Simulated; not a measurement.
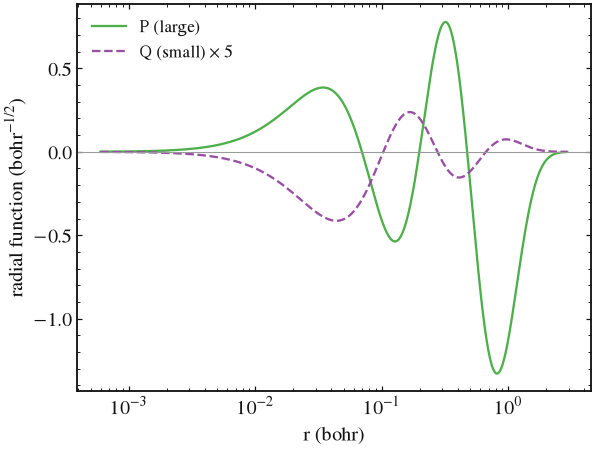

System: Po¹⁸⁺ (Z = 84, 66 electrons), configuration [Kr] 4d10 4f14 5s2 5p4 (5p1/2: 2, 5p3/2: 2). Level of theory: Dirac Kohn-Sham, PBE, spin-unpolarised, spherical densities, finite nucleus. Computed with the in-house radial solver.

The plot shows the large and small radial components of the 5p3/2 spinor.

**Read the plot.**

The spinor has κ = −2: the large component has l = 1 and 3 radial nodes (r = 0.0697, 0.198 and 0.473 bohr), the small one has l = 2. The small component carries 0.078 % of the norm; ⟨r⟩ = 0.845 bohr and the eigenvalue is −443.9 eV.

Run time: the run behind this needed 0.17 s (wall time) on one thread (processor not recorded).
